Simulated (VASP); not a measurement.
# S on Cd(0001): which site?, part 2 of 8

Which site of Cd(0001) does S prefer, and what does it do to the work function?

VASP 6.6.1, plane waves and PAW; the level of theory is named at each step.

So far. Step 3 (The bulk reference, job self-consistent run, k-mesh …): The run ends at a pressure of 0.95 GPa.

### 4. Surface relaxation

Level of this step: RPBE; plane waves and PAW (Cd) (VASP).

System of this step: Cd(0001). The cell holds 12 atoms: 12 Cd. Its edges and angles: a = 6.119 Å, b = 6.119 Å, c = 20.866 Å, α = 90.0°, β = 90.0°, γ = 60.0°. It derives from Cd. 3 layers of hcp Cd, cut at this functional's lattice. Vacuum lies along c.

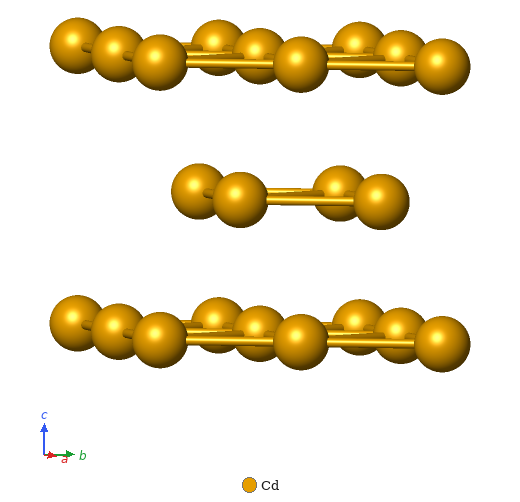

The cell of this step (cadmium orange). Some periodic images of atoms are drawn too.

The free atoms relax, while those held by selective dynamics keep their cut positions.

Input file INCAR:

```
SYSTEM = Cd
PREC = Normal
ENCUT = 320
EDIFF = 1E-05
NELM = 120
ISMEAR = 1
SIGMA = 0.15
LREAL = .FALSE.
ALGO = Fast
GGA = RP
NBANDS = 89
LORBIT = 11
LWAVE = .FALSE.
LCHARG = .FALSE.
KPAR = 4
IBRION = 2
NSW = 40
ISIF = 2
EDIFFG = -0.03
POTIM = 0.4
MAXMIX = 40
IDIPOL = 3
LDIPOL = .TRUE.
DIPOL = 0.5 0.5 0.5
```

Input file POSCAR:

```
Cd
1.0
    6.1193625834      0.0000000000      0.0000000000
    3.0596812917      5.2995234522      0.0000000000
    0.0000000000      0.0000000000     20.8655268963
Cd
12
Selective dynamics
Direct
    0.0000000000      0.0000000000      0.3594445500  F F F
    0.5000000000      0.0000000000      0.3594445500  F F F
    0.0000000000      0.5000000000      0.3594445500  F F F
    0.5000000000      0.5000000000      0.3594445500  F F F
    0.8333333300      0.3333333300      0.5000000000  T T T
    0.3333333300      0.3333333300      0.5000000000  T T T
    0.8333333300      0.8333333300      0.5000000000  T T T
    0.3333333300      0.8333333300      0.5000000000  T T T
    0.0000000000      0.0000000000      0.6405554500  T T T
    0.5000000000      0.0000000000      0.6405554500  T T T
    0.0000000000      0.5000000000      0.6405554500  T T T
    0.5000000000      0.5000000000      0.6405554500  T T T
```

Input file KPOINTS:

```
Automatic mesh
0
Gamma
6 6 1
0 0 0
```

PAW data sets: Cd (PBE family, release 64).

Launch:

```console
> mpirun -np 4 vasp_std
```

The log of the run:

```text
[banner, memory and clock lines left out]
running    4 mpi-ranks, on    1 nodes
 distrk:  each k-point on    1 cores,    4 groups
 distr:  one band on    1 cores,    1 groups

 POSCAR found type information on POSCAR Cd
 POSCAR found :  1 types and      12 ions
 [... a notice as in an earlier step ...]

 LDA part: xc-table for (Slater+PW92), standard interpolation
 POSCAR, INCAR and KPOINTS ok, starting setup
 FFT: planning ... GRIDC
 FFT: planning ... GRID_SOFT
 FFT: planning ... GRID
 WAVECAR not read
 entering main loop
       N       E                     dE             d eps       ncg     rms          rms(c)
DAV:   1     0.733682092749E+03    0.73368E+03   -0.54518E+04  1510   0.951E+02
DAV:   2     0.213976117811E+02   -0.71228E+03   -0.69455E+03  1349   0.302E+02
DAV:   3    -0.364360331697E+01   -0.25041E+02   -0.24758E+02  1393   0.579E+01
DAV:   4    -0.381719098141E+01   -0.17359E+00   -0.17335E+00  1331   0.419E+00
DAV:   5    -0.382021346135E+01   -0.30225E-02   -0.30223E-02  1436   0.413E-01    0.916E+00
RMM:   6    -0.362643812181E+01    0.19378E+00   -0.81696E-01  1251   0.396E+00    0.728E+00
RMM:   7    -0.366045786278E+01   -0.34020E-01   -0.37034E-01  1251   0.223E+00    0.163E+00
RMM:   8    -0.365720107984E+01    0.32568E-02   -0.67800E-02  1253   0.145E+00    0.246E-01
RMM:   9    -0.365840789479E+01   -0.12068E-02   -0.32149E-03  1256   0.230E-01    0.186E-01
RMM:  10    -0.365885158802E+01   -0.44369E-03   -0.11647E-03  1253   0.168E-01    0.372E-02
RMM:  11    -0.365888573498E+01   -0.34147E-04   -0.96785E-05   972   0.337E-02    0.143E-02
RMM:  12    -0.365891323908E+01   -0.27504E-04   -0.27872E-05   809   0.153E-02    0.718E-03
RMM:  13    -0.365892414531E+01   -0.10906E-04   -0.65488E-06   749   0.679E-03    0.314E-03
RMM:  14    -0.365893315078E+01   -0.90055E-05   -0.19449E-06   685   0.434E-03
   1 F= -.36589332E+01 E0= -.36477387E+01  d E =-.365893E+01
 curvature:   0.00 expect dE= 0.000E+00 dE for cont linesearch  0.000E+00
 trial: gam= 0.00000 g(F)=  0.431E-03 g(S)=  0.000E+00 ort = 0.000E+00 (trialstep = 0.100E+01)
 search vector abs. value=  0.431E-03
 bond charge predicted
       N       E                     dE             d eps       ncg     rms          rms(c)
DAV:   1    -0.365929766370E+01   -0.37352E-03   -0.16724E-01  1298   0.136E+00    0.328E-02
RMM:   2    -0.365935744256E+01   -0.59779E-04   -0.75301E-04  1246   0.102E-01    0.209E-02
RMM:   3    -0.365936216448E+01   -0.47219E-05   -0.10028E-04  1106   0.372E-02    0.829E-03
RMM:   4    -0.365937703349E+01   -0.14869E-04   -0.15984E-05   714   0.140E-02    0.830E-03
RMM:   5    -0.365937713022E+01   -0.96734E-07   -0.29506E-06   674   0.628E-03
   2 F= -.36593771E+01 E0= -.36482327E+01  d E =-.443979E-03
[... from here on, the cycles between the ionic steps are left out ...]
   3 F= -.36606796E+01 E0= -.36496871E+01  d E =-.174643E-02
   4 F= -.36632976E+01 E0= -.36526336E+01  d E =-.436443E-02
   5 F= -.36674787E+01 E0= -.36575439E+01  d E =-.854559E-02
   6 F= -.36700129E+01 E0= -.36616181E+01  d E =-.110798E-01
   7 F= -.36700466E+01 E0= -.36610396E+01  d E =-.111134E-01
   8 F= -.36702311E+01 E0= -.36615231E+01  d E =-.112979E-01
   9 F= -.36699706E+01 E0= -.36611836E+01  d E =-.110375E-01
  10 F= -.36717921E+01 E0= -.36633237E+01  d E =-.182153E-02
 ZBRENT: can't locate minimum, use default step
 trial-energy change:   -0.001822  1 .order   -0.001999   -0.002106   -0.001892
 step:  17.0597(harm= 42.0507)  dis= 0.03555  next Energy=    -3.680352 (dE=-0.104E-01)
 bond charge predicted
       N       E                     dE             d eps       ncg     rms          rms(c)
DAV:   1    -0.365152106716E+01    0.20277E-01   -0.56075E+01  1246   0.252E+01    0.603E-01
RMM:   2    -0.367341958128E+01   -0.21899E-01   -0.22028E-01  1252   0.187E+00    0.290E-01
RMM:   3    -0.367798555178E+01   -0.45660E-02   -0.49860E-02  1276   0.799E-01    0.480E-01
RMM:   4    -0.367779493437E+01    0.19062E-03   -0.52885E-03  1282   0.269E-01    0.421E-01
RMM:   5    -0.367798585843E+01   -0.19092E-03   -0.11985E-03  1278   0.122E-01    0.484E-01
RMM:   6    -0.367808782357E+01   -0.10197E-03   -0.20322E-04  1184   0.504E-02    0.509E-01
RMM:   7    -0.367807112241E+01    0.16701E-04   -0.50307E-05  1021   0.253E-02    0.516E-01
RMM:   8    -0.367823244963E+01   -0.16133E-03   -0.39742E-05   927   0.205E-02    0.541E-01
RMM:   9    -0.367793973679E+01    0.29271E-03   -0.34471E-05   900   0.194E-02    0.500E-01
RMM:  10    -0.367797927402E+01   -0.39537E-04   -0.17407E-06   639   0.451E-03    0.504E-01
RMM:  11    -0.367803640502E+01   -0.57131E-04   -0.58004E-06   698   0.840E-03    0.505E-01
RMM:  12    -0.367808420805E+01   -0.47803E-04   -0.45047E-06   681   0.611E-03    0.505E-01
RMM:  13    -0.367780013468E+01    0.28407E-03   -0.49522E-05   981   0.230E-02    0.442E-01
RMM:  14    -0.367725168701E+01    0.54845E-03   -0.39722E-04  1361   0.640E-02    0.294E-01
RMM:  15    -0.367702559319E+01    0.22609E-03   -0.22384E-04  1238   0.454E-02    0.205E-01
RMM:  16    -0.367693357513E+01    0.92018E-04   -0.10153E-04  1170   0.305E-02    0.142E-01
RMM:  17    -0.367689578319E+01    0.37792E-04   -0.48824E-05   973   0.216E-02    0.959E-02
RMM:  18    -0.367687982325E+01    0.15960E-04   -0.17505E-05   726   0.137E-02    0.713E-02
RMM:  19    -0.367686816077E+01    0.11662E-04   -0.26927E-05   841   0.165E-02    0.429E-02
RMM:  20    -0.367686332334E+01    0.48374E-05   -0.31544E-05   872   0.182E-02
  11 F= -.36768633E+01 E0= -.36692790E+01  d E =-.689271E-02
 curvature: -21.14 expect dE=-0.348E-02 dE for cont linesearch -0.311E-02
 trial: gam=-0.20535 g(F)=  0.164E-03 g(S)=  0.000E+00 ort = 0.360E-03 (trialstep = 0.682E+01)
 search vector abs. value=  0.536E-04
 reached required accuracy - stopping structural energy minimisation
```

Wall time 5 min (4 MPI ranks of AMD EPYC 7R43, shared host); peak memory 1.4 GiB.

From OUTCAR (step 4):

```text
  LATTYP: Found a hexagonal cell.
 ALAT       =     6.1193625834
 C/A-ratio  =     3.4097549560

 Subroutine GETGRP returns: Found 12 space group operations
 (whereof 12 operations were pure point group operations)

The static configuration has the point symmetry D_3h.

 Found      7 irreducible k-points:

   k-points           NKPTS =      7   k-points in BZ     NKDIM =      7   number of bands    NBANDS=     89

   dimension x,y,z NGX =    28 NGY =   28 NGZ =   96
   dimension x,y,z NGXF=    56 NGYF=   56 NGZF=  192

   ENCUT  =  320.0 eV  23.52 Ry    4.85 a.u.   8.93  8.93 30.43*2*pi/ulx,y,z

   NELECT =     144.0000    total number of electrons

 dipolmoment           0.000000      0.000000     -0.004315 electrons x Angstroem

 E-fermi :  -1.2226

 k-point     1 :       0.0000    0.0000    0.0000
  band No.  band energies     occupation
    ...
     69      -2.3429      2.00000
     70      -2.3429      2.00000
     71      -1.9139      2.00000
     72      -1.9139      2.00000
     73      -1.9139      2.00000
     74      -0.9376     -0.02177
     75      -0.9375     -0.02176
     76      -0.9375     -0.02176
     77      -0.0948     -0.00000
     78      -0.0948     -0.00000
    ...

 k-point     2 :       0.1667   -0.0000    0.0000
  band No.  band energies     occupation
    ...
     69      -2.3714      2.00000
     70      -2.3714      2.00000
     71      -1.9161      2.00000
     72      -1.4119      2.07051
     73      -1.4119      2.07051
     74      -0.5855     -0.00000
     75      -0.5855     -0.00000
     76      -0.1348     -0.00000
     77      -0.1348     -0.00000
     78      -0.0728     -0.00000
    ...

  Total       -1.9771241     -1.9771241      0.1834453     -0.0000000      0.0000000      0.0000000
  in kB       -4.6813612     -4.6813612      0.4343550     -0.0000000      0.0000000      0.0000000
  external PRESSURE =      -2.9761224 kB  Pullay stress =       0.0000000 kB

  energy-cutoff  :      320.00
  volume of cell :      676.66
      direct lattice vectors                 reciprocal lattice vectors
     6.119362583  0.000000000  0.000000000     0.163415713 -0.094348106  0.000000000
     3.059681292  5.299523452  0.000000000     0.000000000  0.188696212  0.000000000
     0.000000000  0.000000000 20.865526896     0.000000000  0.000000000  0.047925940

 POSITION                                       TOTAL-FORCE (eV/Angst)
 -----------------------------------------------------------------------------------
      0.00000      0.00000      7.50000        -0.000000     -0.000000     -0.043806
      3.05968      0.00000      7.50000        -0.000000     -0.000000     -0.043806
      1.52984      2.64976      7.50000        -0.000000     -0.000000     -0.043806
      4.58952      2.64976      7.50000         0.000000      0.000000     -0.043806
      6.11936      1.76651     10.46764        -0.000000      0.000000      0.029159
      3.05968      1.76651     10.46764         0.000000     -0.000000      0.029159
      7.64920      4.41627     10.46764         0.000000      0.000000      0.029159
      4.58952      4.41627     10.46764         0.000000      0.000000      0.029159
      0.00000      0.00000     13.48197         0.000000      0.000000      0.014647
      3.05968      0.00000     13.48197        -0.000000      0.000000      0.014647
      1.52984      2.64976     13.48197        -0.000000     -0.000000      0.014647
      4.58952      2.64976     13.48197         0.000000      0.000000      0.014647
 -----------------------------------------------------------------------------------
    total drift:                                0.000041      0.000024      0.055555

  FREE ENERGIE OF THE ION-ELECTRON SYSTEM (eV)
  ---------------------------------------------------
  free  energy   TOTEN  =        -3.6768633233 eV

  energy  without entropy=       -3.6541103528  energy(sigma->0) =       -3.66927900

 vacuum level on the upper side and lower side of the slab         2.545         2.569

 total charge
# of ion       s       p       d       tot
------------------------------------------
    1        0.535   0.243   9.469  10.247
    2        0.535   0.243   9.469  10.247
    3        0.535   0.243   9.469  10.247
    4        0.535   0.243   9.469  10.247
    5        0.530   0.263   9.466  10.259
    6        0.530   0.263   9.466  10.259
    7        0.530   0.263   9.466  10.259
    8        0.530   0.263   9.466  10.259
    9        0.536   0.241   9.469  10.246
   10        0.536   0.241   9.469  10.246
   11        0.536   0.241   9.469  10.246
   12        0.536   0.241   9.469  10.246
--------------------------------------------------
tot          6.403   2.987 113.617 123.007

[... 1 part as in an earlier step ...]

[... 7 further parts left out ...]
```

CONTCAR:

```
Cd
   1.00000000000000
     6.1193625834000001    0.0000000000000000    0.0000000000000000
     3.0596812917000000    5.2995234521999999    0.0000000000000000
     0.0000000000000000    0.0000000000000000   20.8655268963000005
  Cd
    12
Selective dynamics
Direct
     0.0000000000000000    0.0000000000000000    0.3594445499999992   F   F   F
     0.5000000000000000    0.0000000000000000    0.3594445499999992   F   F   F
     0.0000000000000000    0.5000000000000000    0.3594445499999992   F   F   F
     0.5000000000000000    0.5000000000000000    0.3594445499999992   F   F   F
     0.8333333300000021    0.3333333300000021    0.5016713435576433   T   T   T
     0.3333333300000021    0.3333333300000021    0.5016713435576434   T   T   T
     0.8333333300000021    0.8333333300000021    0.5016713435576433   T   T   T
     0.3333333300000021    0.8333333300000021    0.5016713435576433   T   T   T
     0.0000000000000000    0.0000000000000000    0.6461359963920984   T   T   T
     0.5000000000000000    0.0000000000000000    0.6461359963920984   T   T   T
     0.0000000000000000    0.5000000000000000    0.6461359963920984   T   T   T
     0.5000000000000000    0.5000000000000000    0.6461359963920984   T   T   T
```

The run keeps the 6 symmetry operations of its start, so it cannot find a distortion of lower symmetry.

Relaxation path:

```
step  energy less that of the first step (eV)  largest force (eV/Å)
   1                                   0.0000                0.0528
   2                                  -0.0004                0.0502
   3                                  -0.0017                0.0437
   4                                  -0.0044                0.0418
   5                                  -0.0085                0.0310
   6                                  -0.0111                0.0690
   7                                  -0.0111                0.0468
   8                                  -0.0113                0.0632
   9                                  -0.0110                0.0529
  10                                  -0.0129                0.0497
  11                                  -0.0179                0.0292
```

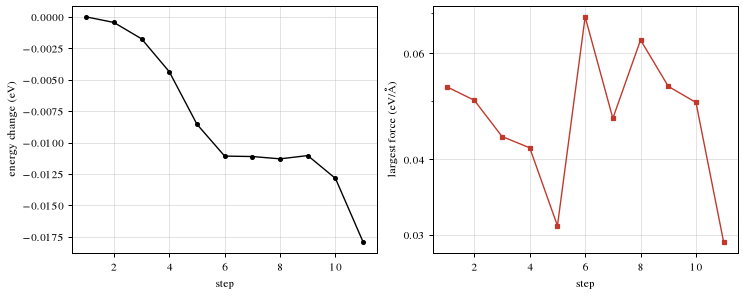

Energy and largest force along the relaxation.

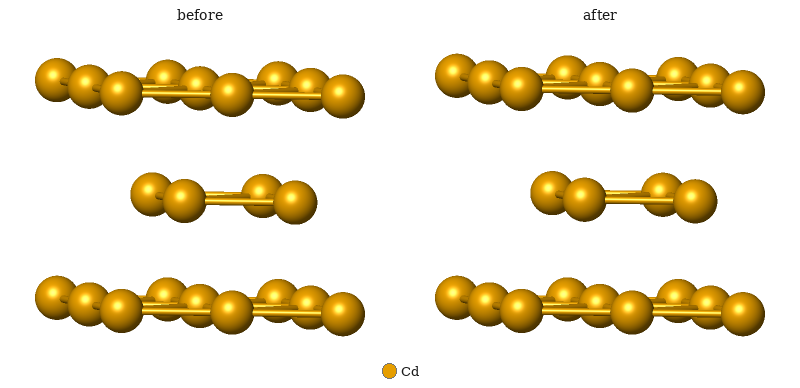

Before and after, at one scale.

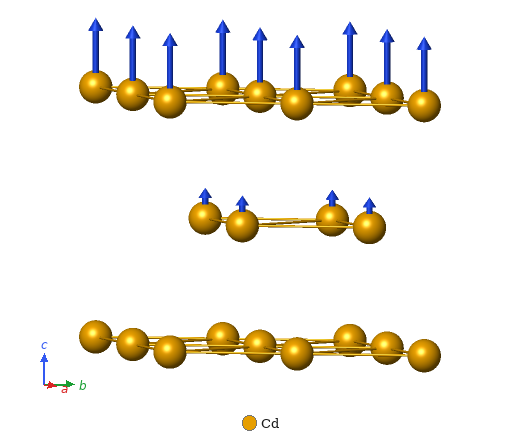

Displacements in the relaxation, exaggerated; the longest in the cell stands for 0.12 Å. Some periodic images of atoms are drawn too.

The atoms that moved most (Å):

```
atom     dx     dy     dz  length
Cd12  0.000  0.000  0.116   0.116
Cd11  0.000  0.000  0.116   0.116
Cd10  0.000  0.000  0.116   0.116
 Cd9  0.000  0.000  0.116   0.116
 Cd8  0.000  0.000  0.035   0.035
 Cd7  0.000  0.000  0.035   0.035
 Cd6  0.000  0.000  0.035   0.035
 Cd5  0.000  0.000  0.035   0.035
```

The relaxed structure:

```xyz
12
Lattice="6.1194 0.0000 0.0000 3.0597 5.2995 0.0000 0.0000 0.0000 20.8655" Properties=species:S:1:pos:R:3
Cd    0.0000    0.0000    7.5000
Cd    3.0597    0.0000    7.5000
Cd    1.5298    2.6498    7.5000
Cd    4.5895    2.6498    7.5000
Cd    6.1194    1.7665   10.4676
Cd    3.0597    1.7665   10.4676
Cd    7.6492    4.4163   10.4676
Cd    4.5895    4.4163   10.4676
Cd    0.0000    0.0000   13.4820
Cd    3.0597    0.0000   13.4820
Cd    1.5298    2.6498   13.4820
Cd    4.5895    2.6498   13.4820
```

This step gave:

```yaml
electronic_cycles: 92
electrons: 144
free_energy_toten: -3.677 eV
energy_at_zero_smearing: -3.669 eV
fermi_energy: -1.223 eV
dipole_moment: 0, 0, -0.004315 e·Å
```

The run ended after 11 ionic steps, 0.018 eV below its first step, once the forces on the free atoms met EDIFFG = -0.03.

(Continued in part 3 of 8.)

[Lines on the potential files, build, host, timing and source positions are cut from VASP's logs without a mark.]

[Logs are printed without paths, hosts, clocks, repeated set-up lines and the standing remarks that a program may print on its own settings, such as how far it seeks lower states.]

[Hosts, paths, dates, database ids (printed as entryN), source tags and the programs' standing remarks are cut or masked in the printed files.]

[Runs that stopped without an error message from VASP are left out.]

[In band tables of VASP the shares of atoms and orbitals are scaled to a sum of 1 inside the atoms' spheres.]
